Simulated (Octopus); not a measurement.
# A workflow on NO+ (nitrosonium)

Aim: energy and forces (PZ81 LDA), then the response to a field (PZ81 LDA) of NO+ (nitrosonium). 

Program for the calculation: Octopus 16.4.

## (1) Starting point

The species is NO+ (2 atoms), typed as a singlet with charge +1. As SMILES, `N#[O+]`. The bond length is the measured one.

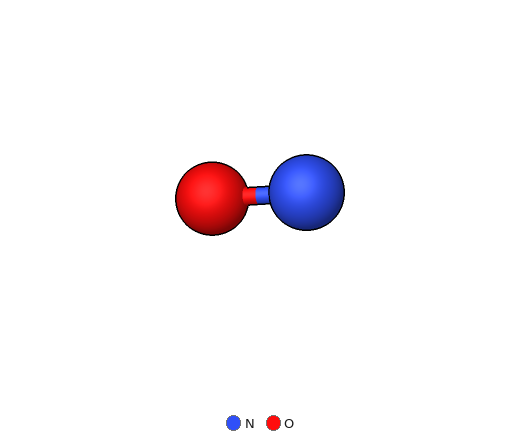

Viewed from a chosen angle; nitrogen blue, oxygen red.

## (2) Energy and forces at PZ81 LDA (scalar, in the pseudopotentials, hscv_lda potentials, box margin 5.5 angstrom, extra states 0, grid spacing 0.182 angstrom, mix field default) (run 1)

File geometry.xyz:

```xyz
2

N      0.000000     0.000000    -0.531610
O      0.000000     0.000000     0.531610
```

On the command line:

```console
$ OMP_NUM_THREADS=1 octopus > gs.log
```

What it wrote:

```text
Version                : 16.4
************************** Calculation Mode **************************
Input: [CalculationMode = gs]
Input: [SpinComponents = unpolarized]
******************************* Space ********************************
Octopus will run in 3 dimension(s).
Octopus will treat the system as periodic in 0 dimension(s).
Input: [AllElectronType = no]
Input: [PseudopotentialSet = hscv_lda]
Reading Coordinates from geometry.xyz
****************************** Species *******************************
** Warning:
**   Eigenstate for l =  1 is not normalized
**   (abs(1 - norm) =     0.000020)
  Species 'N'
    type             : pseudopotential
    file format      : QSO
    valence charge   : 5.0
    atomic number    :   7
    form on file     : semilocal
    orbital origin   : from file
    lmax             : 1
    llocal           : 1
    projectors per l : 1
    total projectors : 1
    application form : kleinman-bylander
    orbitals         :  4
    bound orbitals   :  4
  Species 'O'
    type             : pseudopotential
    file format      : QSO
    valence charge   : 6.0
    atomic number    :   8
    form on file     : semilocal
    orbital origin   : from file
    lmax             : 1
    llocal           : 1
    projectors per l : 1
    total projectors : 1
    application form : kleinman-bylander
[... 69 lines left out ...]
** Warning:
[... 32 lines left out ...]
Converged eigenvectors: 0
#  State  Eigenvalue [eV]  Occupation    Error
[... 9 lines left out ...]
Converged eigenvectors: 0
#  State  Eigenvalue [eV]  Occupation    Error
[... 76 lines left out ...]
Converged eigenvectors: 0
#  State  Eigenvalue [eV]  Occupation    Error
[... 9 lines left out ...]
Converged eigenvectors: 0
#  State  Eigenvalue [eV]  Occupation    Error
[... 6 lines left out ...]
Info: SCF converged in   26 iterations
** Warning:
**   Some of the states are not fully converged!
[... 1 line left out ...]
Octopus emitted 3 warnings.
```

Wall time 15 s (1 thread of Intel Xeon Platinum 8488C (Sapphire Rapids), shared host); peak memory 0.12 GiB.

## (3) The polarisability at PZ81 LDA (scalar, in the pseudopotentials, hscv_lda potentials, box margin 5.5 angstrom, extra states 0, frequencies ev (0) eV, grid spacing 0.182 angstrom) (run 2)

geometry.xyz is that of step 2.

On the command line:

```console
$ OMP_NUM_THREADS=1 octopus > em_resp.log
```

What it wrote:

```text
Version                : 16.4
************************** Calculation Mode **************************
Input: [CalculationMode = em_resp]
Input: [SpinComponents = unpolarized]
******************************* Space ********************************
Octopus will run in 3 dimension(s).
Octopus will treat the system as periodic in 0 dimension(s).
Input: [AllElectronType = no]
Input: [PseudopotentialSet = hscv_lda]
Reading Coordinates from geometry.xyz
****************************** Species *******************************
** Warning:
**   Eigenstate for l =  1 is not normalized
**   (abs(1 - norm) =     0.000020)
  Species 'N'
    type             : pseudopotential
    file format      : QSO
    valence charge   : 5.0
    atomic number    :   7
    form on file     : semilocal
    orbital origin   : from file
    lmax             : 1
    llocal           : 1
    projectors per l : 1
    total projectors : 1
    application form : kleinman-bylander
    orbitals         :  4
    bound orbitals   :  4
  Species 'O'
    type             : pseudopotential
    file format      : QSO
    valence charge   : 6.0
    atomic number    :   8
    form on file     : semilocal
    orbital origin   : from file
    lmax             : 1
    llocal           : 1
    projectors per l : 1
    total projectors : 1
    application form : kleinman-bylander
[... 71 lines left out ...]
** Warning:
[... 11 lines left out ...]
** Warning:
[... 9 lines left out ...]
** Warning:
[... 1 line left out ...]
** Warning:
[... 1 line left out ...]
** Warning:
[... 103 lines left out ...]
Info: SCF for response converged in   10 iterations.
[... 103 lines left out ...]
Info: SCF for response converged in   10 iterations.
[... 123 lines left out ...]
Info: SCF for response converged in   12 iterations.
[... 2 lines left out ...]
Octopus emitted 4 warnings.
[... 3 lines left out ...]
  or contact the octopus developers for details.
```

It took 34 s on 1 thread of Intel Xeon Platinum 8488C (Sapphire Rapids), shared host; peak memory 0.15 GiB.

## (4) Summary of results

| quantity | value |
| --- | --- |
| run 1, PZ81 LDA: total energy | -25.65514 Eh |
| run 1, PZ81 LDA: HOMO energy | -23.51 eV |
| run 2, PZ81 LDA: mean static polarisability | 6.9 bohr³ |
